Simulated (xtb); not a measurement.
# C4H7 (SMILES [CH2]/C=C/C) at GFN0-xTB

Aim: the vertical doublet–quartet gap of C4H7 at GFN0-xTB, from 2 runs. 

The calculation is run with xtb 6.7.1.

4 further runs of the same task are left out: 4 set aside as unsound or not needed.

### 1 The structure to begin with

C4H7: 11 atoms, total charge 0, spin state doublet. SMILES: `[CH2]/C=C/C`. The shape is that of a GFN2-xTB optimisation.

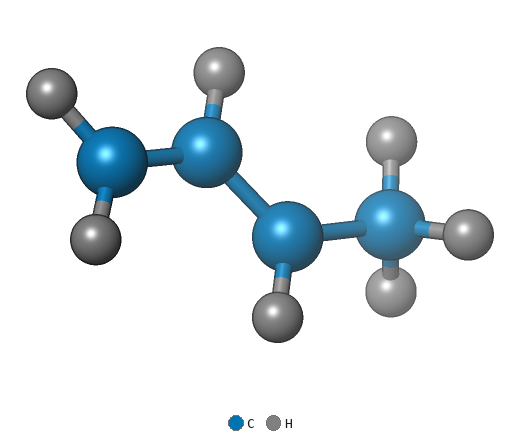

Viewed from a chosen angle; carbon blue, hydrogen grey.

### 2 Energy and gradient at GFN0-xTB

detailed.inp reads:

```
$chrg 0
$spin 1
$end
```

mol.xyz reads:

```xyz
11

C     -1.29936000     1.57224000    -0.30914000
C     -0.18245000     0.77968000    -0.31387000
C     -0.10719000    -0.46986000     0.26065000
C      1.10946000    -1.31603000     0.25106000
H     -1.30339000     2.54181000    -0.77167000
H     -2.20983000     1.24543000     0.16176000
H      0.70777000     1.15908000    -0.80262000
H     -0.97932000    -0.87312000     0.75571000
H      1.43640000    -1.52957000     1.27169000
H      1.92359000    -0.83017000    -0.28213000
H      0.90433000    -2.27950000    -0.22143000
```

Command:

```sh
$ xtb mol.xyz --gfn 0 -I detailed.inp --grad > run.log 2> xtb.err
```

Log:

```text
* xtb version 6.7.1
[...]
          :  # basis functions                  30          :
[...]
          :  # electrons                        23          :
[...]
 Zeroth order Hamiltonian       ...        0 min,  0.000 sec ( 10.412%)
[...]
         ::                     SUMMARY                     ::
         :::::::::::::::::::::::::::::::::::::::::::::::::::::
         :: total energy             -12.276009834048 Eh    ::
         :: gradient norm              0.009386743724 Eh/a0 ::
         :: HOMO-LUMO gap              3.913426913833 eV    ::
         ::.................................................::
         :: H0 energy                -12.483817947075 Eh    ::
         :: repulsion energy           0.227960073344 Eh    ::
         :: electrostat energy        -0.017895601403 Eh    ::
         :: -> Gsolv                   0.000000000000 Eh    ::
         ::    -> Gsasa                0.000000000000 Eh    ::
         ::    -> Gshift               0.000000000000 Eh    ::
         :: dispersion energy         -0.002256358914 Eh    ::
         :: short-range corr.          0.000000000000 Eh    ::
         :: add. restraining           0.000000000000 Eh    ::
         :: total charge               0.000000000000 e     ::
         :::::::::::::::::::::::::::::::::::::::::::::::::::::
[...]
        12        1.0000           -0.3605712              -9.8116 (HOMO)
        13                         -0.2167554              -5.8982 (LUMO)
[...]
     #   Z          covCN         q      C6AA      α(0)
     1   6 C        2.843    -0.370    40.821    10.438
     2   6 C        2.889    -0.025    30.174     8.977
     3   6 C        2.895    -0.120    32.731     9.350
     4   6 C        3.754    -0.316    30.359     7.951
     5   1 H        0.926     0.148     1.407     1.855
     6   1 H        0.926     0.153     1.374     1.833
     7   1 H        0.925     0.090     1.880     2.144
     8   1 H        0.926     0.107     1.726     2.055
     9   1 H        0.924     0.111     1.690     2.033
    10   1 H        0.925     0.114     1.665     2.018
    11   1 H        0.924     0.111     1.691     2.034
[...]
          | TOTAL ENERGY              -12.276009834048 Eh   |
          | GRADIENT NORM               0.009386743724 Eh/α |
          | HOMO-LUMO GAP               3.913426913833 eV   |
           -------------------------------------------------
[...]
```

Standard error:

```text
normal termination of xtb
```

Run time: 0.025 s. Hardware: 1 thread of Intel Xeon 6975P-C (Granite Rapids), shared host.

### 3 The quartet

struc.xyz reads:

```xyz
11
C4H7
C     -1.299360     1.572240    -0.309140
C     -0.182450     0.779680    -0.313870
C     -0.107190    -0.469860     0.260650
C      1.109460    -1.316030     0.251060
H     -1.303390     2.541810    -0.771670
H     -2.209830     1.245430     0.161760
H      0.707770     1.159080    -0.802620
H     -0.979320    -0.873120     0.755710
H      1.436400    -1.529570     1.271690
H      1.923590    -0.830170    -0.282130
H      0.904330    -2.279500    -0.221430
```

Command:

```sh
$ xtb struc.xyz --grad --chrg 0 -u 3 --gfn 0 --json > struc.out
```

Log:

```text
* xtb version 6.7.1
[...]
          :  # basis functions                  30          :
[...]
          :  # electrons                        23          :
[...]
 Zeroth order Hamiltonian       ...        0 min,  0.000 sec (  9.829%)
[...]
         ::                     SUMMARY                     ::
         :::::::::::::::::::::::::::::::::::::::::::::::::::::
         :: total energy             -12.029634854178 Eh    ::
         :: gradient norm              0.249562586850 Eh/a0 ::
         :: HOMO-LUMO gap              1.724830381218 eV    ::
         ::.................................................::
         :: H0 energy                -12.237442967204 Eh    ::
         :: repulsion energy           0.227960073344 Eh    ::
         :: electrostat energy        -0.017895601403 Eh    ::
         :: -> Gsolv                   0.000000000000 Eh    ::
         ::    -> Gsasa                0.000000000000 Eh    ::
         ::    -> Gshift               0.000000000000 Eh    ::
         :: dispersion energy         -0.002256358914 Eh    ::
         :: short-range corr.          0.000000000000 Eh    ::
         :: add. restraining           0.000000000000 Eh    ::
         :: total charge               0.000000000000 e     ::
         :::::::::::::::::::::::::::::::::::::::::::::::::::::
[...]
        13        1.0000           -0.2167554              -5.8982 (HOMO)
        14                         -0.1533691              -4.1734 (LUMO)
[...]
     #   Z          covCN         q      C6AA      α(0)
     1   6 C        2.843    -0.370    40.821    10.438
     2   6 C        2.889    -0.025    30.174     8.977
     3   6 C        2.895    -0.120    32.731     9.350
     4   6 C        3.754    -0.316    30.359     7.951
     5   1 H        0.926     0.148     1.407     1.855
     6   1 H        0.926     0.153     1.374     1.833
     7   1 H        0.925     0.090     1.880     2.144
     8   1 H        0.926     0.107     1.726     2.055
     9   1 H        0.924     0.111     1.690     2.033
    10   1 H        0.925     0.114     1.665     2.018
    11   1 H        0.924     0.111     1.691     2.034
[...]
          | TOTAL ENERGY              -12.029634854178 Eh   |
          | GRADIENT NORM               0.249562586850 Eh/α |
          | HOMO-LUMO GAP               1.724830381218 eV   |
           -------------------------------------------------
[...]
```

Standard error:

```text
normal termination of xtb
```

Run time: 0.025 s. Hardware: 1 thread of Intel Xeon 6975P-C (Granite Rapids), shared host.

### 4 Summary of results

Level: GFN0-xTB.

```
                                        quantity         value
                           doublet: total energy  -12.27601 Eh
                          doublet: dipole moment        0.97 D
            doublet: HOMO energy (partly filled)      -9.81 eV
                            doublet: LUMO energy      -5.90 eV
                      doublet: dispersion energy  -5.92 kJ/mol
               doublet: largest force on an atom    0.230 eV/Å
         doublet: mean polarisability (D4 model)    50.7 bohr³
                           quartet: total energy  -12.02963 Eh
                          quartet: dipole moment        0.81 D
            quartet: HOMO energy (partly filled)      -5.90 eV
                            quartet: LUMO energy      -4.17 eV
                      quartet: dispersion energy  -5.92 kJ/mol
               quartet: largest force on an atom    7.762 eV/Å
         quartet: mean polarisability (D4 model)    50.7 bohr³
vertical energy of the quartet above the doublet      6.704 eV
```

What this shows: The method runs without spin polarisation, so open shells lack the exchange term that lowers high spin: such gaps come out too high and can have the wrong sign. At this shape the quartet lies 6.70 eV (155 kcal/mol) above the doublet.
